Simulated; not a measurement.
TiNH$_{4}$Cl$_{3}$: several calculations on one system

Part 1: Relaxation

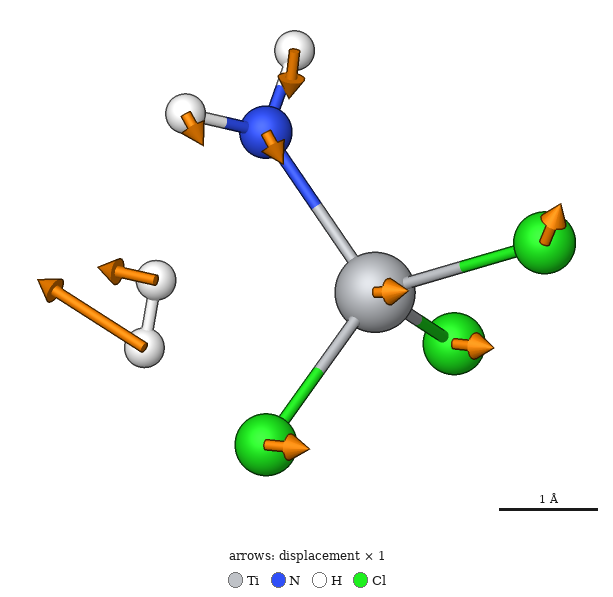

A relaxation of TiNH4Cl3. The starting structure is drawn; orange arrows show the displacements, at their true length. The two geometries are superimposed by the best rigid fit.

A ball-and-stick model, seen at a tilt.

The run was meant to prepare an end point of a later path (reaction) calculation, from a guessed geometry; whether the relaxed structure still is that end point isn't judged here.

Level of theory: RKS PBE/def2-SVP.

Input file:
```yaml
crystal:
  periodic: [false, false, false]
  atoms:
    - { symbol: Ti, position_ang: [-0.050304, 0.108382, 0.087621] }
    - { symbol: "N", position_ang: [-0.052218, 0.097508, 2.075502] }
    - { symbol: H, position_ang: [-0.896723, -0.059937, 2.638223] }
    - { symbol: H, position_ang: [0.724955, 0.449644, 2.64604] }
    - { symbol: Cl, position_ang: [2.000306, 0.316804, -0.653456] }
    - { symbol: Cl, position_ang: [-1.147331, 1.892126, -0.561626] }
    - { symbol: Cl, position_ang: [-1.202717, -1.606693, -0.648353] }
    - { symbol: H, position_ang: [1.419231, -2.200386, 1.064959] }
    - { symbol: H, position_ang: [1.058899, -1.809347, 1.55359] }
basis:
  gaussian: { orbitals: def2-SVP }
hamiltonian:
  xc: pbe
relax:
  f_tol: 0.03
  max_steps: 50
```

Run as
```bash
dft run input.yaml --threads 4 --pin off --max-ram 5120MiB --backend cpu --events-out ev --progress --plain --runs-dir out
```

**What did the optimiser do to the structure, and how much energy did it gain?**

The atom that moves furthest after the best rigid fit is H8 (1.43 Å). Largest moves by element: H 1.43 Å, Cl 0.52 Å, Ti 0.42 Å, N 0.39 Å. Among the contacts that change: Ti1–H8 2.906 → 4.519 Å, Ti1–H9 2.657 → 3.766 Å, Ti1–N2 1.988 → 1.851 Å, H8–H9 0.722 → 0.771 Å. Bond angles that change, for instance: Cl6–Ti1–Cl7 105.9° → 109.8°, N2–Ti1–Cl5 109.9° → 106.8°, Cl5–Ti1–Cl6 106.9° → 109.8°. The energy falls by 0.373 eV in 14 accepted moves (15 points after the start). Largest force component: 2.1 eV/Å at the start, 0.023 eV/Å at the end. The line search rejected the trial step at point 5 of the run, counted from 0. The run took 31 s on 4 threads of Intel(R) Xeon(R) Platinum 8259CL CPU @ 2.50GHz (Skylake/Cascade Lake) (shared host), peak memory 0.22 GiB.

Limits of the set-up: the start holds two separate molecules, 2.3 Å apart at their closest, whose relative position is a soft coordinate and is computed without a dispersion correction.

Part 2: Relaxation

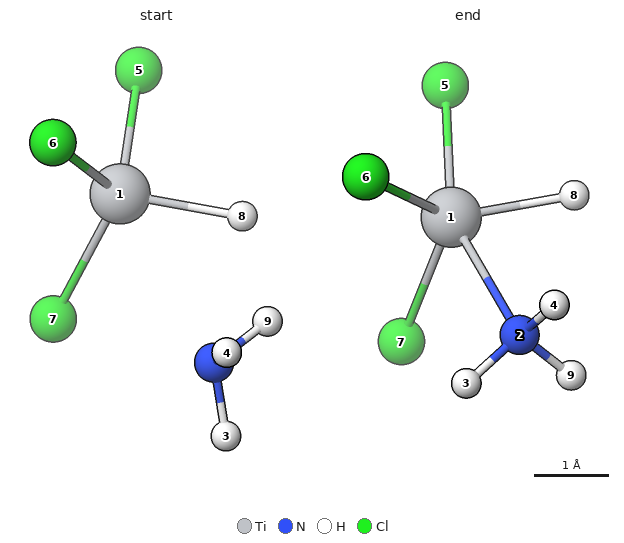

The structure of TiNH₄Cl₃ before (left) and after (right) a relaxation, at one scale.

A ball-and-stick model, seen from a free direction.

The run was meant to prepare an end point of a later path (reaction) calculation, from a guessed geometry; whether the relaxed structure still is that end point isn't judged here.

Theory: RKS PBE/def2-SVP.

Input
```yaml
crystal:
  periodic: [false, false, false]
  atoms:
    - { symbol: Ti, position_ang: [0.407903, -0.248351, -0.562233] }
    - { symbol: "N", position_ang: [-0.27927, -0.308991, 2.606897] }
    - { symbol: H, position_ang: [-0.753562, -1.053989, 3.136767] }
    - { symbol: H, position_ang: [-0.181944, 0.509304, 3.224558] }
    - { symbol: Cl, position_ang: [1.813751, -0.532109, -2.193166] }
    - { symbol: Cl, position_ang: [-0.076739, 1.870235, -0.36333] }
    - { symbol: Cl, position_ang: [-1.224791, -1.68841, -0.721745] }
    - { symbol: H, position_ang: [1.460511, -0.716955, 0.686945] }
    - { symbol: H, position_ang: [0.688242, -0.642633, 2.387808] }
basis:
  gaussian: { orbitals: def2-SVP }
hamiltonian:
  xc: pbe
relax:
  f_tol: 0.03
  max_steps: 50
```

Command:
```bash
dft run input.yaml --threads 4 --pin off --max-ram 5120MiB --backend cpu --events-out ev --progress --plain --runs-dir out
```

Describe what moved and what it gained.

After 13 accepted moves (14 points after the start) the energy has fallen by 0.885 eV. Largest force component: 0.62 eV/Å at the start, 0.024 eV/Å at the end. The line search rejected the trial step at point 8 of the run, counted from 0. The forces were under the threshold at step 12 (counted from 0), but the run went on from there. H3 moves most after the best rigid fit: 1.22 Å. By element the largest moves are H 1.22 Å, Cl 0.58 Å, N 0.52 Å, Ti 0.50 Å. Near-neighbour distances that change, for instance: Ti1–H3 3.960 → 2.777 Å, Ti1–H4 3.907 → 2.787 Å, Ti1–N2 3.243 → 2.242 Å, Ti1–H9 2.989 → 2.788 Å. New bonds form, among them: Ti1–N2 (3.24 → 2.24 Å). Among the angles between lasting bonds that change: Cl5–Ti1–H8 96.6° → 84.8°, Cl7–Ti1–H8 109.6° → 116.5°, Cl6–Ti1–H8 109.8° → 116.5°. Cost: 30 s on 4 threads of Intel(R) Xeon(R) Platinum 8259CL CPU @ 2.50GHz (Skylake/Cascade Lake) (shared host), peak memory 0.22 GiB.

Part 3: Path

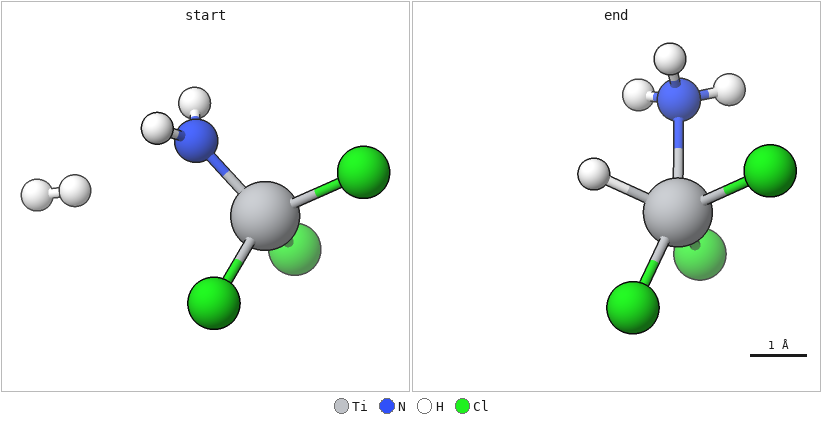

The two relaxed end points of a path for TiNH₄Cl₃, made up at the start of TiNH2Cl3 and H₂. A ball-and-stick model, seen from a free direction.

Theory: RKS PBE/def2-SVP.

Set-up: 5 movable images; climbing image; force threshold 0.05 eV/Å; iteration limit 60.

Start:
```xyz
9

Ti   -0.2557    0.4588   -0.0845
N    -0.0011    0.0647    1.7063
H    -0.6686   -0.4597    2.2861
H     0.7841    0.4124    2.2703
Cl    1.7348    0.7241   -0.9643
Cl   -1.3979    2.3378   -0.2384
Cl   -1.4220   -1.1904   -0.9368
H     1.7222   -2.8947    2.2088
H     1.3583   -2.2648    1.9548
```

End:
```xyz
9

Ti    0.4027   -0.0408   -0.0196
N    -0.1044   -0.6398    2.0802
H    -1.1104   -0.5032    2.2625
H     0.4197   -0.0795    2.7673
Cl    1.6642    0.2862   -1.7900
Cl   -0.3015    1.9822    0.5683
Cl   -1.0597   -1.6024   -0.6252
H     1.8297   -0.5834    0.7074
H     0.1138   -1.6314    2.2516
```

Predict the minimum-energy path and its barrier.

The energy climbs by 115.0 kJ/mol to image 3 and then falls by 110.1 kJ/mol, so the end point sits at +4.9 kJ/mol. Breaking: H8–H9 (0.77 → 1.03 at the top → 2.54 Å). Forming: N2–H9 (2.71 → 1.31 at the top → 1.03 Å), Ti1–H8 (4.52 → 1.90 at the top → 1.69 Å). The band converged in 17 iterations, with a climbing image at the top.

Energies of the converged images:

```csv
image,path (Å),E (kJ/mol)
0,0.00,0.0
1,1.20,1.8
2,2.40,18.9
3,3.61,115.0
4,4.48,35.0
5,5.36,13.1
6,6.23,4.9
```

The geometry at the top of the path:

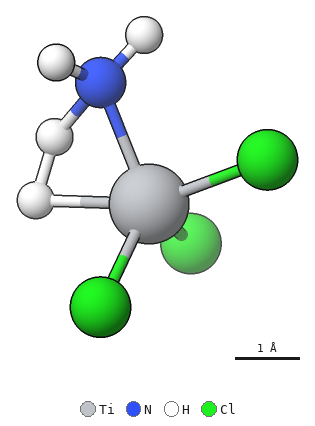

Limits of the set-up: the start holds two separate molecules, 2.7 Å apart at their closest, whose relative position is a soft coordinate and is computed without a dispersion correction.

Cost: 2.9 min on 4 threads of Intel(R) Xeon(R) Platinum 8259CL CPU @ 2.50GHz (Skylake/Cascade Lake) (shared host), peak memory 0.23 GiB.
